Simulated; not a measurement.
```xyz
9
charge 0, multiplicity 1
C    -0.4463    2.0371   -1.5220
C     0.2022   -0.5500    1.0419
C     0.4079   -1.8541    0.8434
Al   -0.1289    0.6625   -0.4239
H     0.3534    2.5020   -2.0926
H    -1.4395    2.2284   -1.9195
H     0.5977   -2.5419    1.6650
H     0.3978   -2.3020   -0.1471
H     0.2308   -0.1913    2.0700
```

Describe the molecule in this file.

It has 9 atoms: 3 carbon, 5 hydrogen and 1 aluminium (C₃H₅Al). Coordination, clear cases only: 2 C trigonal planar.

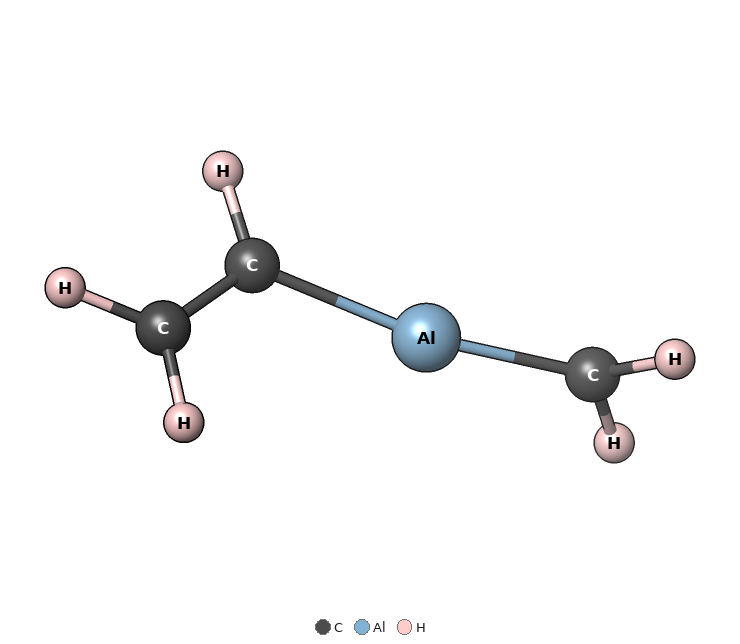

Source: calculation with the program.

Cost: the r2SCAN-D4/def2-TZVPP run behind this (9 atoms in its input) took 4.1 s on 2 threads of Arm Neoverse V2. The host was shared, so the time is rough. The program was a development build.
